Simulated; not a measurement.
# States layer by layer in two layers of puckered PAs

The density of states of two layers of puckered PAs, projected onto the atoms of each layer (r²SCAN-D4, 14 × 18 k-points in the plane). Symbols along the top name the layers, the dashed line is the valence edge. The brightest or darkest 1 % of values share one colour.

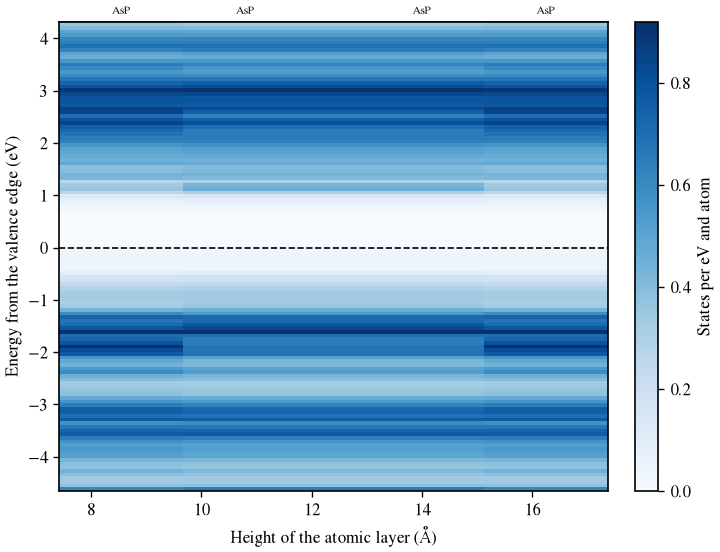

On this mesh of k-points the gap is 0.63 eV, and no layer has states in it. Whether such a sheet can be made isn't tested here.

Values given without a source come from calculations.

Measured cost: 2.9 min on 4 threads of Arm Neoverse V1, shared host (SCF and DOS, r2SCAN-D4, AsP, 8 atoms, k-mesh 14×18×1, cutoff 500 eV).
